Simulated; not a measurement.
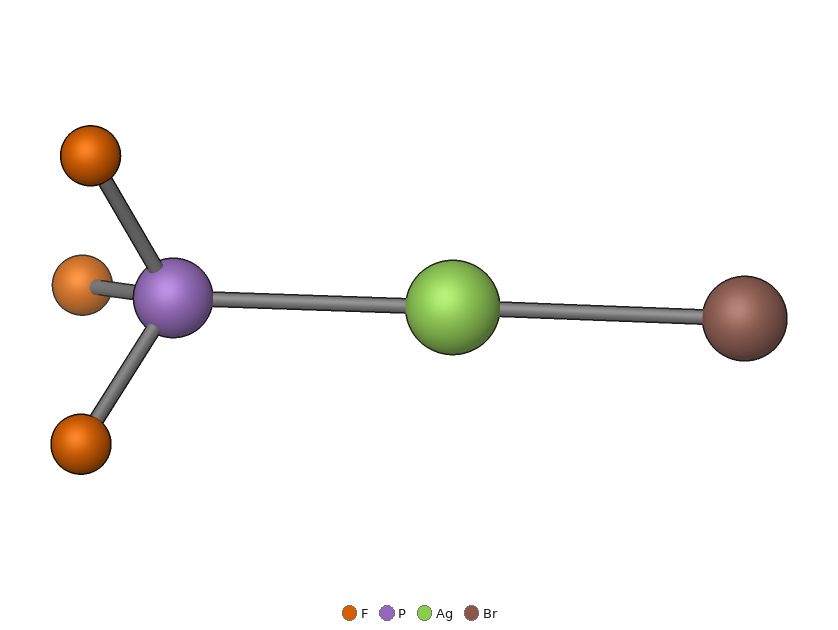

The structure as it stands in the input.

Input file:

```yaml
crystal:
  periodic: [false, false, false]
  atoms:
    - {symbol: F, position_ang: [0.702231, -0.862986, 1.716060]}
    - {symbol: P, position_ang: [0.453341, -0.624361, 0.208819]}
    - {symbol: F, position_ang: [-0.011438, -2.038815, -0.208326]}
    - {symbol: F, position_ang: [1.910009, -0.662748, -0.308221]}
    - {symbol: Ag, position_ang: [-0.850303, 1.159174, -0.392609]}
    - {symbol: Br, position_ang: [-2.203840, 3.029735, -1.015713]}
basis:
  gaussian: {orbitals: def2-SVP}
hamiltonian: {xc: {name: PBE}}
md: {timestep: 0.5 fs, n_steps: 50, ensemble: nve, temperature: 1500, initial_velocities: maxwell_boltzmann, seed: 172}
```

Command:

```sh
dft run in.yaml --threads 4 --pin off --events-out ev --progress --plain --max-ram 11315MiB
```

Result (its end):

```
mean field -91448.56564580 eV, -3360.6728014190 hartree, gradient 2.9e-5 eV, S^2 0.000000; 1 other end points of the search recorded, 0 dependent functions left out
the calculation of the forces begins
reference -91448.56569280 eV, -3360.6728031461 hartree; 48, 48 occupied and 75, 75 virtual orbitals, 1278 factors
md step    50: t =    25.00 fs  T =   821.2 K  F+E_penalty+E_count = -91448.56564580 eV  E_kin = 0.424614 eV  conserved = -91448.14103172 eV  (30 SCF iters)
Total energy: -91448.56569280 eV, -3360.6728031461 hartree
Atom 0 at     0.751690    -0.728642     1.869106 Å, force    -0.240898    -0.937731    -1.741370 eV/Å
Atom 1 at     0.473503    -0.761936     0.229461 Å, force    -0.557722     0.424224    -0.130152 eV/Å
Atom 2 at     0.032939    -2.238306    -0.396935 Å, force     0.401198     1.261382     1.448798 eV/Å
Atom 3 at     1.977939    -0.820445    -0.303359 Å, force     0.054932     0.014913     0.280575 eV/Å
Atom 4 at    -0.860458     1.238347    -0.382439 Å, force     0.662522    -1.282413     0.296499 eV/Å
Atom 5 at    -2.236409     3.029168    -1.030145 Å, force    -0.320032     0.519624    -0.154350 eV/Å
Dipole moment:     0.570113    -0.806858     0.285068 e Å
```

Self-consistency was reached.

A run of the calculation behind this (6 atoms in its input) took 55 s on 4 threads of Arm Neoverse V2. The host was shared, and the program was a development build.
